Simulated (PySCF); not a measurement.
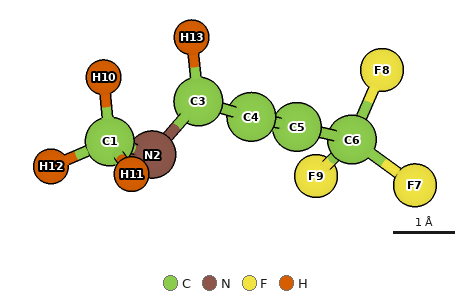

Figure 1. The structure as given in the input (ball-and-stick view, seen at a tilt; atoms are numbered from 1 in the order of the input).

Spin–spin coupling calculation, with input and output: C$_{5}$H$_{4}$F$_{3}$N

The run: spin–spin coupling calculation of C$_{5}$H$_{4}$F$_{3}$N. Method and program: SCAN/STO-3G indirect spin-spin coupling, non-relativistic, gas phase (PySCF 2.14.0).

The run did not end well. The geometry comes from this level: GFN2-xTB, altered.

The input
```
{"job": {"kind": "j", "xc": "SCAN", "basis": "STO-3G", "scf": {"max_cycle": 5}}, "charge": 0, "multiplicity": 1}
C      2.982947     0.430595     0.280610
N      1.896100     0.511692    -0.037828
C      0.770039    -0.294334     0.298267
C     -0.584930    -0.205097    -0.089355
C     -1.749182    -0.172247    -0.392461
C     -3.154626    -0.125145    -0.762149
F     -3.736341     1.026070    -0.392313
F     -3.860024    -1.114641    -0.188211
F     -3.333848    -0.243354    -2.086702
H      3.191864    -0.407951     0.959335
H      3.261349     1.371328     0.758588
H      3.590059     0.335207    -0.621259
H      0.993917    -1.131911     0.977605
```

The first line tells a small driver script what to run in PySCF; the rest is the geometry in Å.

Launched with:
```bash
OMP_NUM_THREADS=1 python <driver script> task.json out
```

The program's output
```
final grid: 123336 points
cycle   1  E = -539.1531092728  dE =  2.087e+00  |g| = 7.976e-01  |ddm| = 5.322e+00
cycle   2  E = -538.8876084030  dE =  2.655e-01  |g| = 1.209e+00  |ddm| = 2.557e+00
cycle   3  E = -539.2636708460  dE = -3.761e-01  |g| = 4.654e-01  |ddm| = 2.125e+00
cycle   4  E = -539.3544184816  dE = -9.075e-02  |g| = 3.634e-02  |ddm| = 7.923e-01
cycle   5  E = -539.3539560714  dE =  4.624e-04  |g| = 5.612e-02  |ddm| = 1.118e-01
SCF not converged, last energy = -539.3539560714
```

What the run reported

| quantity | value |
| --- | --- |
| outcome | not converged |
| total energy | −539.353956 hartree |
| HOMO | −3.18 eV |
| LUMO | −0.58 eV |
| dipole moment | 1.62 D |
| hardware | 1 CPU thread, shared host |
| wall time | 4.7 s |
| peak memory | 0.34 GiB |

What went wrong

Some settings of this run were drawn to be unusual or wrong. The run did not converge. At least one of its steps failed, so the values that rest on that step are not results.

Hardware: one thread of Arm Neoverse N1. The machine was shared with other jobs.
